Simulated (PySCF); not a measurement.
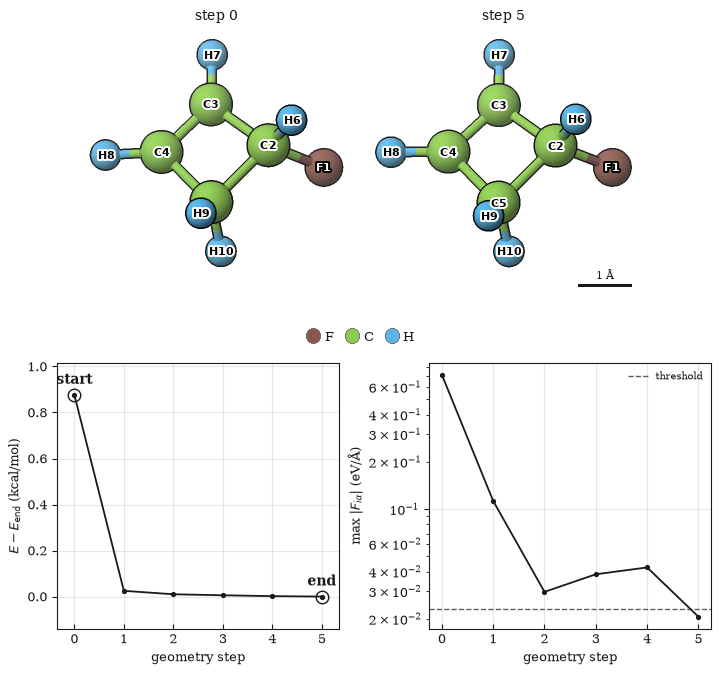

First and last geometry of a relaxation of C₄H₅F, with the history of the run. Style: ball-and-stick. Shown at a tilt.

The start comes from GFN2-xTB.

Theory: PBE0-D3(BJ)/def2-SVP geometry optimisation, gas phase in PySCF 2.14.0, density-fitted response routines. 

**Read the history and describe the run.**

It converged. The energy falls by 0.88 kcal/mol in 5 geometry steps. Largest force component: 0.72 eV/Å at the start, 0.021 eV/Å at the end. The atom that moves furthest after the best rigid fit is H8 (0.084 Å). By element the largest moves are H 0.084 Å, F 0.045 Å, C 0.040 Å. Among the contacts that change: C3–H7 1.073 → 1.092 Å, C3–C4 1.330 → 1.342 Å, C2–H6 1.094 → 1.105 Å, C4–C5 1.505 → 1.511 Å. Bond angles that change, for instance: C5–C2–H6 115.8° → 113.7°.

```json
{"step": "0", "E − E(0), kcal/mol": "0.00", "largest force component, eV/Å": "0.7181"}
{"step": "1", "E − E(0), kcal/mol": "-0.85", "largest force component, eV/Å": "0.1128"}
{"step": "2", "E − E(0), kcal/mol": "-0.87", "largest force component, eV/Å": "0.0298"}
{"step": "3", "E − E(0), kcal/mol": "-0.87", "largest force component, eV/Å": "0.0385"}
{"step": "4", "E − E(0), kcal/mol": "-0.87", "largest force component, eV/Å": "0.0426"}
{"step": "5", "E − E(0), kcal/mol": "-0.88", "largest force component, eV/Å": "0.0207"}
```

Timing: the PBE0-D3(BJ)/def2-SVP geometry optimisation behind this (10 atoms in its input) needed 16 s of wall time on one thread (processor not recorded).
